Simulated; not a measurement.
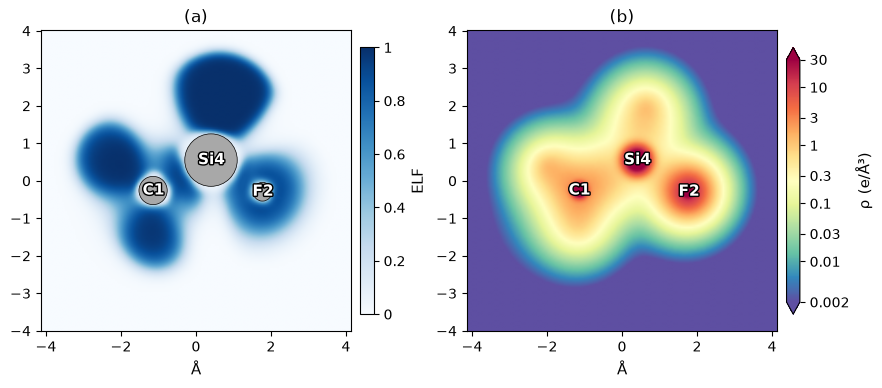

The picture shows: CH₃FInSi (SMILES F[SiH+][CH2][In]) (charge +1). (a) electron localisation function; (b) electron density on the plane of atoms C1, Si4 and F2. Grey discs cover the atomic cores in the ELF map.

Geometry: PBE-D3(BJ)/def2-SVP; core potentials replace the inner electrons of In.

Level of theory: isolated molecule in a Gaussian basis; Kohn-Sham density functional theory, functional PBE0.

```xyz
7

C    -0.1916    0.1302   -2.4238
F    -0.3729   -2.5298   -3.6080
In   -0.4859    0.0485    0.1900
Si   -1.0074   -1.0636   -3.3995
H    -2.4056   -1.0139   -3.8987
H     0.9109    0.0554   -2.3482
H    -0.5709    1.1644   -2.5467
```

What do the fields say about this system?

The plane passes through C, F and Si nuclei. Si–F (1.61 Å): ρ at the midpoint is about 1.1 e/Å³; the ELF peaks at about 0.85 in the valence shell of F, 0.6 Å from its nucleus, and is about 0.50 at the midpoint. C–Si (1.74 Å): the density is about 1.1 e/Å³ at the midpoint; the ELF peaks at about 0.90 between the atoms: localised, covalent bonding. The ELF also peaks beside F2, away from the bonds: lone-pair regions.

Run time: the run behind this (7 atoms in its input) took 7.2 s (wall time) on one thread of Intel Xeon 6975P-C (Granite Rapids). The command was `dft run input.yaml --threads 1 --pin off --max-ram 2610MiB --events-out events.jsonl --progress --plain --runs-dir runs`. The host was shared with other jobs. The program was a development build.
